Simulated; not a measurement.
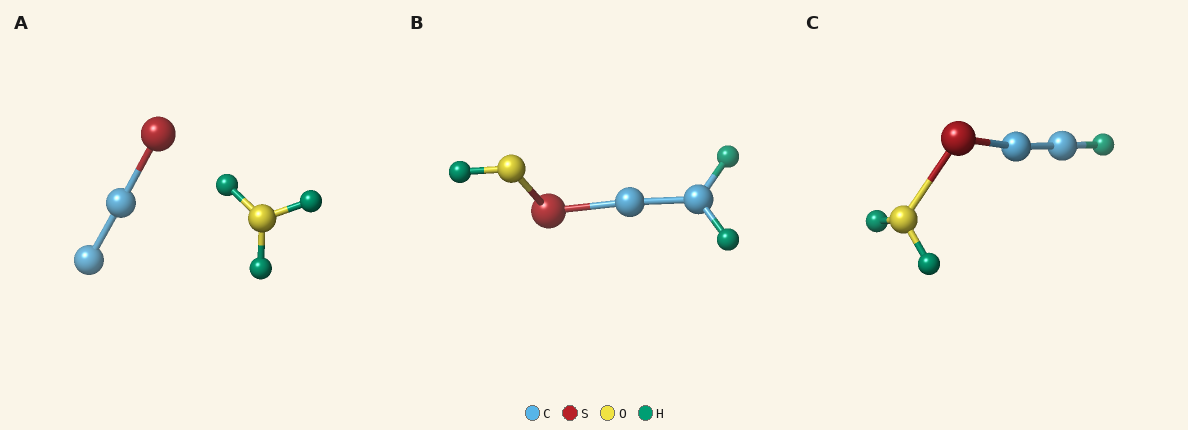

3 stationary structures of one formula. State: charge +1, singlet. Geometries: PBE0-D4/def2-TZVP. Electronic energies: RHF-CCSD(T) (frozen core)/def2-TZVPP, without zero-point energy. No frequency run is at hand to confirm each as a minimum. Each is one conformer, not always the lowest.

Question: Which is lowest in energy, and by how much?

Answer: B is lowest (Cs); C lies 110.4 kJ/mol above it (Cs), A lies 338.7 kJ/mol above it (C1).

Run times: 3 timed runs behind this (CCSD(T)/def2-TZVPP; inputs of 7 atoms) took 31 to 83 s of wall time each, on 2 threads of Intel Xeon Platinum 8175M. The hosts were shared, and the program was a development build.
